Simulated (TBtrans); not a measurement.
# Transmission: five C atoms in a Ta chain

The transmission of five C atoms in a Ta chain, at zero bias (PBE in SIESTA and TBtrans, DZP basis). The grey steps count the channels that the perfect lead has open at each energy, the most that could pass. Spin–orbit coupling is left out. Both spins are treated alike.

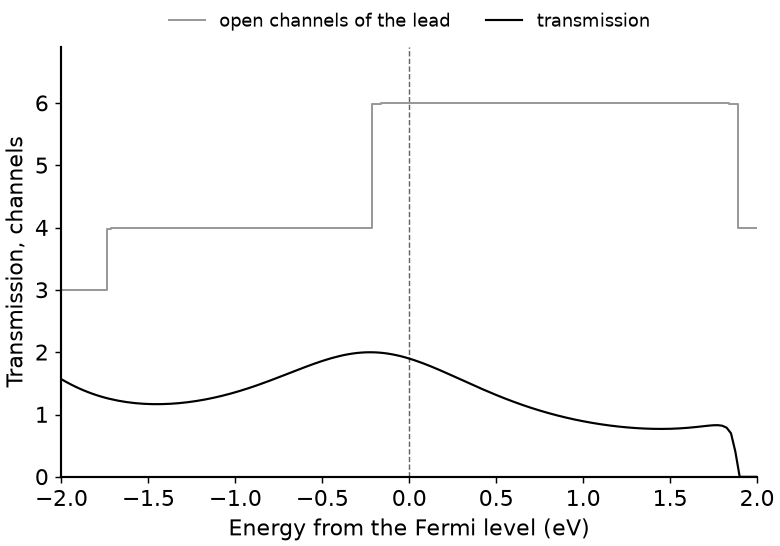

At the Fermi level the lead offers six channels for each spin, of which 1.90 get through. That makes a conductance of 1.90 G₀ (G₀ = 2e²/h). The leads are straight, evenly spaced chains, which a free chain of such atoms needn't be.

Unless a measurement is named, the values are calculated.

Cost of the run (TBtrans, transmission, PBE, Ta12C5, 17 atoms, k-mesh 1×1×2, basis DZP, transverse mesh 1×1): 2.5 s of wall time on 4 MPI ranks of Arm Neoverse V2, shared host. The earlier runs whose files it reads are not counted.
